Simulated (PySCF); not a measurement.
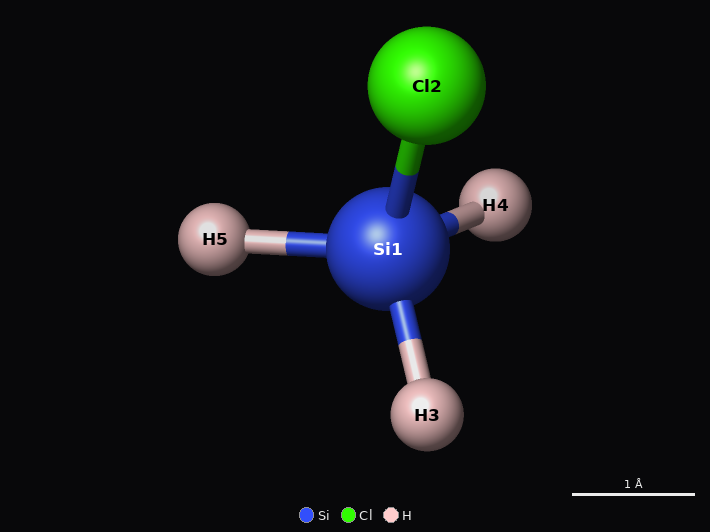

The view is orthographic, and the bar gives the scale. The computed structure is the end point of a PBE0-D4/def2-TZVP optimisation. No frequency run is at hand to confirm it as a minimum.

Write Cartesian coordinates in Å in the frame of the picture: x to the right, y up, z towards the viewer, origin at the mean of the atomic positions.

```xyz
5
ClH3Si
Si  -0.02  -0.08  -0.10
Cl   0.30   1.25   1.43
H    0.30  -1.44   0.40
H    0.86   0.28  -1.23
H   -1.44  -0.01  -0.50
```

The PBE0-D4/def2-TZVP relaxation behind this (5 atoms in its input) needed 20 s of wall time on 4 threads of Arm Neoverse N1. The host was shared, so the time is rough.
